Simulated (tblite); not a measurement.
# C3H10AsSi (charge −1): saddle-point search

C3H10AsSi, charge −1, SMILES CC[SiH-][AsH]C, computed with GFN2-xTB saddle search (eigenvector following) and harmonic vibrations, gas phase (tblite 0.8.0).

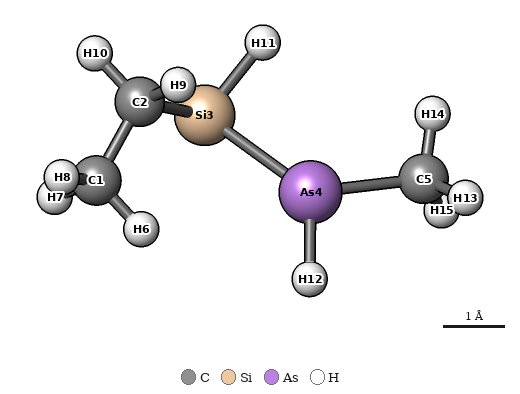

Fig. 1: The input geometry (ball-and-stick view, seen at a tilt; atoms are numbered from 1 in the order of the input). Bond lengths as drawn: As–C 1.96 Å, As–H 1.55 Å, As–Si 2.43 Å, C–C 1.51 Å, C–H 1.09 to 1.10 Å, C–Si 1.94 Å and H–Si 1.55 Å.

Input
```
{"job": {"xc": "GFN2-xTB", "basis": "xTB", "kind": "saddle"}, "charge": -1, "multiplicity": 1}
C     -2.499005    -0.224895    -0.131462
C     -1.651355     0.610147     0.804358
Si    -0.246826     1.497012    -0.195323
As     1.095712    -0.518128    -0.428704
C      3.049001    -0.365554    -0.409228
H     -1.854948    -0.930078    -0.664710
H     -2.988804     0.409019    -0.871067
H     -3.271977    -0.798257     0.392985
H     -1.227278    -0.044922     1.574071
H     -2.288398     1.344621     1.309450
H      0.699601     1.795777     0.990863
H      0.853255    -1.800423    -1.259052
H      3.507639    -1.321500    -0.154142
H      3.298543     0.353106     0.376313
H      3.524840    -0.005924    -1.334352
```

The first line tells a small driver script what to run in tblite; the rest is the geometry in Å.

Run as:
```bash
OMP_NUM_THREADS=1 python <driver script> task.json out
```

Log
```
step      E/eV     max force
  0    -427.56814   2.0899
  1    -427.80170   1.6814
  2    -428.01476   1.1675
  3    -428.18417   0.8191
  4    -428.33650   0.6119
  5    -428.45085   0.4902
  6    -428.57779   0.3517
  7    -428.65248   0.3097
  8    -428.69976   0.2467
  9    -428.71148   0.2705
 10    -428.71363   0.4541
 11    -428.72067   0.1278
 12    -428.72846   0.1000
 13    -428.73492   0.1921
 14    -428.73180   0.0382
 15    -428.73647   0.0793
 16    -428.73321   0.0313
 17    -428.73488   0.0301
 18    -428.73680   0.0309
 19    -428.73848   0.0336
 20    -428.73935   0.0474
 21    -428.74213   0.0267
 22    -428.74571   0.0233
 23    -428.74905   0.0398
 24    -428.75093   0.0541
 25    -428.75100   0.0408
 26    -428.74905   0.0475
 27    -428.74672   0.0842
 28    -428.74465   0.1278
 29    -428.74117   0.1581
 30    -428.73703   0.2063
 31    -428.73989   0.1090
 32    -428.74133   0.2768
 33    -428.74131   0.0506
 34    -428.74253   0.0188
 35    -428.74330   0.0442
 36    -428.74284   0.0124
 37    -428.74320   0.0134
 38    -428.74339   0.0116
 39    -428.74341   0.0052
 40    -428.74340   0.0010
lowest wavenumbers (cm-1): -123.4 59.5 76.8 125.3 186.1 253.6
```

Trajectory as extended XYZ (Å, eV, eV/Å), 12 frames, from step=0 to step=40
```
15
Properties=species:S:1:pos:R:3:forces:R:3 step=0 energy=-427.56814
C    -2.4990   -0.2249   -0.1315    0.0070   0.0080  -0.0040
C    -1.6514    0.6101    0.8044    0.0070   0.0110   0.0070
Si   -0.2468    1.4970   -0.1953    0.1620   0.1650  -0.5810
As    1.0957   -0.5181   -0.4287   -0.4240  -0.7990   1.8840
C     3.0490   -0.3656   -0.4092   -0.0090   0.1740  -0.5640
H    -1.8549   -0.9301   -0.6647    0.0110  -0.0160   0.0000
H    -2.9888    0.4090   -0.8711    0.0020   0.0110  -0.0180
H    -3.2720   -0.7983    0.3930   -0.0140   0.0030  -0.0090
H    -1.2273   -0.0449    1.5741    0.0030   0.0050   0.0140
H    -2.2884    1.3446    1.3094   -0.0010  -0.0070   0.0270
H     0.6996    1.7958    0.9909   -0.0090   0.0100  -0.0020
H     0.8533   -1.8004   -1.2591    0.2490   0.4210  -0.7390
H     3.5076   -1.3215   -0.1541    0.0100  -0.0010   0.0130
H     3.2985    0.3531    0.3763    0.0000   0.0000  -0.0130
H     3.5248   -0.0059   -1.3344    0.0060   0.0150  -0.0140
15
Properties=species:S:1:pos:R:3:forces:R:3 step=3 energy=-428.18417
C    -2.5155   -0.1969   -0.1273    0.0110  -0.0220  -0.0240
C    -1.6446    0.6088    0.8126    0.0690  -0.0050  -0.0680
Si   -0.2042    1.3851   -0.2651    0.2700  -0.2640  -0.1440
As    1.0733   -0.6881   -0.2106   -0.0470  -0.5250   0.6270
C     3.0159   -0.3520   -0.3909   -0.0510   0.0470  -0.0350
H    -1.8725   -0.8754   -0.6978   -0.0580  -0.0530  -0.0100
H    -3.0180    0.4644   -0.8347    0.0040  -0.0230  -0.0100
H    -3.2787   -0.7982    0.3815   -0.0050   0.0310   0.0210
H    -1.2205   -0.0654    1.5695   -0.0180   0.0100  -0.0100
H    -2.2647    1.3380    1.3501    0.1080   0.0540  -0.1040
H     0.7093    1.7893    0.9273   -0.0340   0.0660  -0.0080
H     0.9759   -1.7120   -1.4083   -0.0600   0.5860  -0.1800
H     3.5228   -1.2709   -0.0770    0.1020   0.1140  -0.0520
H     3.2767    0.4297    0.3294    0.0130  -0.0170  -0.0360
H     3.4449   -0.0563   -1.3588   -0.3040   0.0030   0.0330
15
Properties=species:S:1:pos:R:3:forces:R:3 step=7 energy=-428.65248
C    -2.5637   -0.1601   -0.1328    0.0140  -0.0480  -0.0190
C    -1.5931    0.5517    0.7882   -0.0090  -0.0020   0.0190
Si   -0.0156    1.0408   -0.2671    0.0190  -0.0310   0.1050
As    1.1498   -1.0005   -0.0342    0.1450  -0.1210  -0.0510
C     2.9783   -0.3110   -0.3348    0.1480  -0.0690  -0.0190
H    -2.0196   -0.9299   -0.6941   -0.0930   0.0170   0.0520
H    -2.9801    0.5491   -0.8506    0.0270  -0.0620  -0.0080
H    -3.3997   -0.6485    0.3899    0.0740   0.0790  -0.0170
H    -1.3172   -0.1309    1.6083   -0.0370   0.0910  -0.0730
H    -2.0965    1.4150    1.2514    0.1510  -0.0980  -0.1380
H     0.7656    1.6950    0.8917   -0.0100  -0.0110   0.0050
H     1.0296   -1.5341   -1.4867   -0.1330   0.1580   0.0740
H     3.7135   -1.0919   -0.0664   -0.1000   0.2700  -0.1140
H     3.1685    0.5560    0.3072   -0.0510  -0.0970  -0.0480
H     3.1802   -0.0008   -1.3700   -0.1450  -0.0750   0.2330
15
Properties=species:S:1:pos:R:3:forces:R:3 step=10 energy=-428.71363
C    -2.6245   -0.1194   -0.1389   -0.1100  -0.1530  -0.0740
C    -1.5600    0.5001    0.7448   -0.0940  -0.0600   0.0330
Si    0.0765    0.8467   -0.2432   -0.0080   0.0200   0.0060
As    1.2710   -1.1627    0.0166    0.0330   0.0340  -0.0290
C     2.9832   -0.2466   -0.3313   -0.0300  -0.0540   0.0140
H    -2.2150   -1.0169   -0.6383   -0.1740   0.3140   0.1600
H    -2.9272    0.6002   -0.9117    0.0720  -0.2430   0.1350
H    -3.5346   -0.4254    0.4232    0.3620   0.1290  -0.2420
H    -1.3782   -0.1697    1.5959   -0.0150   0.0380   0.0030
H    -1.9423    1.4413    1.1553    0.0090  -0.0340  -0.0150
H     0.8077    1.5212    0.9341   -0.0090   0.0070   0.0170
H     1.0763   -1.6083   -1.4459   -0.0060   0.0040   0.0230
H     3.8425   -0.9053   -0.1548    0.0100   0.0350  -0.0400
H     3.0746    0.6070    0.3441   -0.0010  -0.0290  -0.0070
H     3.0500    0.1379   -1.3500   -0.0400  -0.0060   0.0160
15
Properties=species:S:1:pos:R:3:forces:R:3 step=14 energy=-428.73180
C    -2.5899   -0.1465   -0.1322    0.0080  -0.0050  -0.0160
C    -1.5597    0.5276    0.7484   -0.0070   0.0020   0.0050
Si    0.0714    0.8792   -0.2449    0.0040   0.0000   0.0140
As    1.2318   -1.1555   -0.0159    0.0050   0.0100   0.0080
C     2.9604   -0.2666   -0.3220   -0.0180  -0.0070  -0.0030
H    -2.1580   -1.0435   -0.5864    0.0010   0.0110   0.0240
H    -2.8917    0.5249   -0.9374    0.0270  -0.0270  -0.0020
H    -3.4920   -0.4459    0.4171    0.0090   0.0100  -0.0230
H    -1.3727   -0.1067    1.6242   -0.0120   0.0150   0.0020
H    -1.9700    1.4713    1.1223   -0.0050  -0.0040  -0.0110
H     0.8136    1.5460    0.9269    0.0010  -0.0050   0.0230
H     1.0499   -1.5607   -1.4905   -0.0120  -0.0030   0.0130
H     3.8110   -0.9495   -0.2187    0.0160  -0.0120  -0.0280
H     3.0848    0.5284    0.4158    0.0050  -0.0050   0.0110
H     3.0111    0.1975   -1.3068   -0.0220   0.0200  -0.0180
15
Properties=species:S:1:pos:R:3:forces:R:3 step=18 energy=-428.73680
C    -2.5729   -0.1513   -0.1381    0.0040  -0.0040  -0.0110
C    -1.5643    0.5325    0.7593   -0.0050   0.0050   0.0010
Si    0.0826    0.8874   -0.2043    0.0040   0.0020   0.0160
As    1.2292   -1.1583   -0.0211    0.0000   0.0050   0.0090
C     2.9537   -0.2653   -0.3402    0.0010   0.0060  -0.0060
H    -2.1381   -1.0665   -0.5511    0.0050   0.0060   0.0120
H    -2.8356    0.5008   -0.9721    0.0210  -0.0200   0.0020
H    -3.4984   -0.4222    0.3864    0.0130   0.0020  -0.0210
H    -1.3950   -0.0931    1.6447   -0.0100   0.0110   0.0030
H    -1.9846    1.4783    1.1157   -0.0070   0.0020  -0.0080
H     0.8197    1.5134    0.9947   -0.0010  -0.0040   0.0160
H     1.0209   -1.5410   -1.4984   -0.0120  -0.0030   0.0150
H     3.8111   -0.9355   -0.2041   -0.0070   0.0020  -0.0300
H     3.0614    0.5576    0.3700    0.0100  -0.0180  -0.0060
H     3.0103    0.1632   -1.3415   -0.0170   0.0090   0.0080
15
Properties=species:S:1:pos:R:3:forces:R:3 step=21 energy=-428.74213
C    -2.5438   -0.1593   -0.1501    0.0090  -0.0020  -0.0020
C    -1.5728    0.5426    0.7742   -0.0050   0.0040  -0.0010
Si    0.0962    0.9090   -0.1446    0.0030   0.0030   0.0120
As    1.2203   -1.1515   -0.0155    0.0000   0.0030   0.0080
C     2.9448   -0.2676   -0.3663    0.0010   0.0060  -0.0060
H    -2.0902   -1.0799   -0.5295    0.0100   0.0000   0.0060
H    -2.7745    0.4769   -1.0050    0.0140  -0.0080  -0.0060
H    -3.4887   -0.4245    0.3412    0.0060  -0.0020  -0.0120
H    -1.4253   -0.0732    1.6700   -0.0080   0.0080   0.0020
H    -2.0138    1.4871    1.1090   -0.0050   0.0010  -0.0070
H     0.8232    1.4825    1.0878   -0.0010  -0.0020   0.0120
H     0.9682   -1.5131   -1.4913   -0.0100  -0.0030   0.0140
H     3.8033   -0.9267   -0.1880   -0.0060   0.0010  -0.0260
H     3.0440    0.5936    0.2978    0.0090  -0.0170  -0.0040
H     3.0092    0.1038   -1.3896   -0.0160   0.0080   0.0100
15
Properties=species:S:1:pos:R:3:forces:R:3 step=25 energy=-428.75100
C    -2.4537   -0.1843   -0.1831    0.0170  -0.0040   0.0140
C    -1.5933    0.5767    0.8038   -0.0260   0.0030  -0.0170
Si    0.1275    0.9714    0.0019    0.0030  -0.0110   0.0130
As    1.1891   -1.1243    0.0222   -0.0080   0.0120   0.0000
C     2.9120   -0.2803   -0.4292    0.0110   0.0250  -0.0080
H    -1.9350   -1.0998   -0.4896   -0.0200   0.0280   0.0160
H    -2.6229    0.4175   -1.0770    0.0120  -0.0090   0.0160
H    -3.4321   -0.4683    0.2260    0.0210   0.0000  -0.0110
H    -1.5012   -0.0088    1.7268   -0.0070   0.0060  -0.0140
H    -2.0936    1.5137    1.0735    0.0110  -0.0220  -0.0120
H     0.8218    1.4332    1.3019   -0.0060  -0.0040  -0.0120
H     0.8236   -1.4518   -1.4377    0.0010   0.0010   0.0110
H     3.7694   -0.9319   -0.2185   -0.0090   0.0130  -0.0210
H     3.0308    0.6320    0.1606    0.0100  -0.0380  -0.0110
H     2.9576    0.0048   -1.4816   -0.0100   0.0010   0.0370
15
Properties=species:S:1:pos:R:3:forces:R:3 step=29 energy=-428.74117
C    -2.4120   -0.2216   -0.1556    0.0010   0.0090   0.0000
C    -1.6070    0.6086    0.8200   -0.0010  -0.0080   0.0070
Si    0.1260    1.0207    0.0535    0.0130  -0.0190   0.0030
As    1.1249   -1.1008   -0.1019    0.0410   0.0270  -0.0380
C     2.8997   -0.3016   -0.4385    0.0690  -0.0470  -0.0750
H    -1.8648   -1.1403   -0.3922    0.0070  -0.0040  -0.0070
H    -2.5558    0.3279   -1.0861   -0.0040   0.0080  -0.0140
H    -3.3991   -0.5060    0.2283   -0.0170   0.0040   0.0070
H    -1.5297    0.0700    1.7717    0.0000   0.0000  -0.0020
H    -2.1412    1.5414    1.0300   -0.0020  -0.0030   0.0030
H     0.8312    1.3691    1.3802   -0.0020   0.0010  -0.0090
H     0.7656   -1.2586   -1.5960    0.0150  -0.0040   0.0460
H     3.7185   -0.9438   -0.0768   -0.1070   0.0860  -0.0550
H     2.9776    0.6620    0.0706    0.0140  -0.0310  -0.0220
H     3.0662   -0.1271   -1.5072   -0.0260  -0.0170   0.1550
15
Properties=species:S:1:pos:R:3:forces:R:3 step=32 energy=-428.74133
C    -2.4256   -0.2058   -0.1562    0.0190   0.0030  -0.0190
C    -1.6092    0.5817    0.8469   -0.0190  -0.0050   0.0120
Si    0.1171    1.0191    0.0796    0.0030   0.0010   0.0030
As    1.1298   -1.0892   -0.1444    0.0060   0.0060  -0.0010
C     2.9104   -0.3011   -0.4524    0.1470   0.0840  -0.0530
H    -1.8851   -1.1206   -0.4301   -0.0270   0.0520   0.0100
H    -2.5710    0.3794   -1.0669    0.0090  -0.0270   0.0530
H    -3.4133   -0.4961    0.2239    0.0070   0.0000  -0.0100
H    -1.5254    0.0041    1.7765   -0.0090   0.0200  -0.0400
H    -2.1388    1.5082    1.0990    0.0170  -0.0420  -0.0070
H     0.8311    1.3455    1.4042    0.0000  -0.0020   0.0020
H     0.7696   -1.1852   -1.6392    0.0000  -0.0020   0.0000
H     3.6814   -0.8292    0.1358   -0.1440   0.1460  -0.1370
H     2.9294    0.7615   -0.1650    0.0220  -0.2530  -0.0870
H     3.1995   -0.3724   -1.5118   -0.0330   0.0210   0.2740
15
Properties=species:S:1:pos:R:3:forces:R:3 step=36 energy=-428.74284
C    -2.4227   -0.2031   -0.1654    0.0020   0.0010  -0.0020
C    -1.6076    0.5860    0.8359   -0.0030  -0.0010   0.0000
Si    0.1242    1.0102    0.0742    0.0020  -0.0030   0.0010
As    1.1427   -1.1001   -0.0936    0.0020   0.0040  -0.0020
C     2.9077   -0.2952   -0.4516    0.0060  -0.0010  -0.0040
H    -1.8853   -1.1199   -0.4317   -0.0050   0.0080  -0.0010
H    -2.5611    0.3775   -1.0782    0.0000  -0.0010   0.0070
H    -3.4134   -0.4877    0.2108    0.0010   0.0000  -0.0010
H    -1.5310    0.0141    1.7682    0.0000  -0.0010  -0.0050
H    -2.1336    1.5153    1.0797    0.0030  -0.0060   0.0010
H     0.8278    1.3588    1.4004   -0.0010   0.0000  -0.0020
H     0.7666   -1.2572   -1.5797    0.0020  -0.0020   0.0060
H     3.7148   -0.8645    0.0257   -0.0070   0.0090  -0.0040
H     2.9491    0.7286   -0.0732    0.0000  -0.0050  -0.0050
H     3.1218   -0.2630   -1.5213   -0.0010  -0.0030   0.0120
15
Properties=species:S:1:pos:R:3:forces:R:3 step=40 energy=-428.74340
C    -2.4374   -0.1857   -0.1767    0.0000   0.0000   0.0000
C    -1.6033    0.5705    0.8342    0.0000   0.0000   0.0000
Si    0.1236    0.9945    0.0626    0.0000   0.0000   0.0000
As    1.1655   -1.1078   -0.0492    0.0000   0.0000   0.0000
C     2.9142   -0.2874   -0.4508    0.0000   0.0000  -0.0010
H    -1.9093   -1.0969   -0.4767    0.0000   0.0000   0.0000
H    -2.5860    0.4216   -1.0701    0.0000   0.0000   0.0000
H    -3.4239   -0.4758    0.2058    0.0000   0.0000   0.0000
H    -1.5211   -0.0261    1.7504    0.0000   0.0000   0.0000
H    -2.1175    1.4980    1.1071    0.0000   0.0000   0.0000
H     0.8226    1.3796    1.3814    0.0000   0.0000   0.0000
H     0.7800   -1.3219   -1.5250    0.0000   0.0000   0.0000
H     3.7392   -0.8449    0.0089   -0.0010   0.0000   0.0000
H     2.9517    0.7380   -0.0769    0.0000   0.0000   0.0000
H     3.1019   -0.2557   -1.5250    0.0000   0.0000   0.0010
```

Key numbers

```json
{"quantity": "outcome", "value": "converged"}
{"quantity": "total energy", "value": "−428.7434 eV"}
{"quantity": "point group", "value": "C1"}
{"quantity": "hardware", "value": "1 CPU thread, shared host"}
{"quantity": "wall time", "value": "25 s"}
{"quantity": "peak memory", "value": "0.19 GiB"}
```

Hardware used: one thread of Intel Xeon at 2.5 GHz. The machine was shared with other jobs.
